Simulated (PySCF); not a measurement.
## Run report: C6H19NO6Ti2, geometry relaxation (part 4 of 4)

Continued. System: C6H19NO6Ti2 ([(OMe)3Ti]2NH). Method: PBE0-D3(BJ)/def2-SVP geometry optimisation, gas phase (PySCF 2.14.0). The run did not end well. It belongs to a series of runs on one base structure; here: OMe, NH.

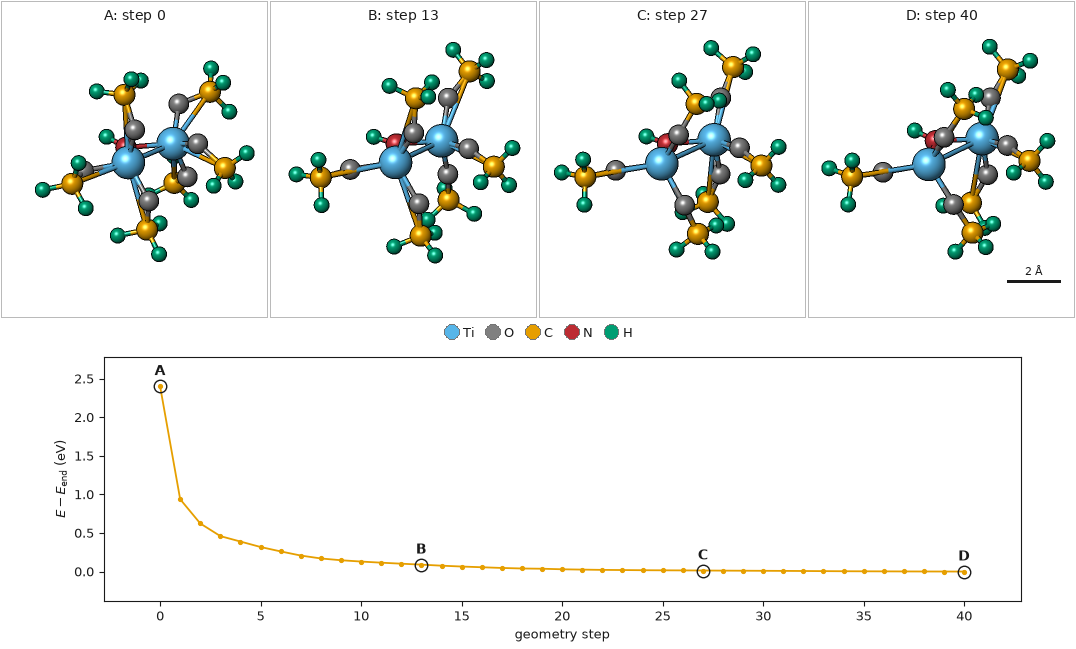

Frames of the relaxation (ball-and-stick view, seen at a tilt) above the curves, on which the letters mark them (steps are counted from 0).

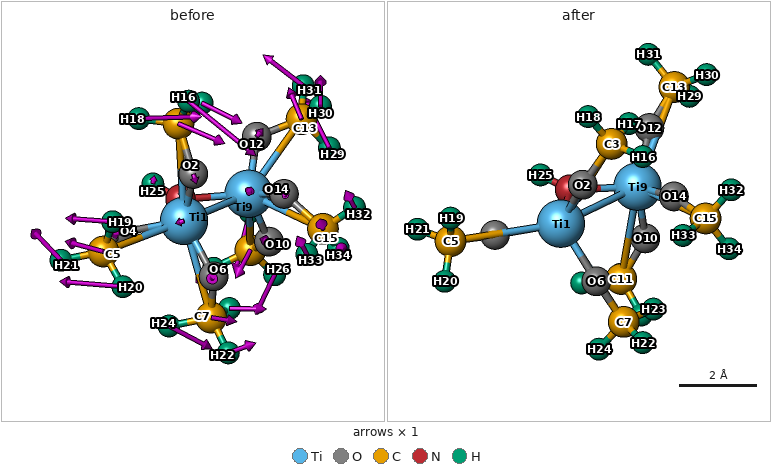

Before (left) and after (right) the relaxation, at one scale (ball-and-stick view, seen at a tilt). The pink arrows give the displacements, at true length. The relaxation stopped without meeting its thresholds, so the last structure isn't shown to be converged. Over 40 geometry steps the energy falls by 2.403 eV. Largest force component: 5.5 eV/Å at the start, 0.03 eV/Å at the end. The largest move after the best rigid fit is that of H16, 2.33 Å. By element the largest moves are H 2.33 Å, C 1.47 Å, O 0.51 Å, Ti 0.31 Å, N 0.27 Å. Among the contacts that change: Ti9–C13 2.664 → 3.114 Å, Ti1–C7 2.693 → 3.116 Å, Ti1–Ti9 2.808 → 3.196 Å, Ti9–C15 2.786 → 3.118 Å. Among the angles that change: Ti9–O12–C13 119.9° → 161.7°, Ti1–O6–C7 121.5° → 160.9°, Ti9–O14–C15 126.5° → 161.6°. (Atoms are counted from 1 in the order of the input.)

**What the run reported**

| quantity | value |
| --- | --- |
| outcome | not converged |
| total energy | −2443.468763 hartree |
| dipole moment | 0.45 D |
| point group | C1 |
| hardware | 2 CPU threads, shared host |
| wall time | 26 min (CPU time 61 min) |
| peak memory | 4 GiB |

**Diagnosis**

The run did not converge. At least one of its steps failed, so the values that rest on that step are not results.

Hardware: 2 threads of AMD EPYC 9R45. The machine was shared with other jobs.
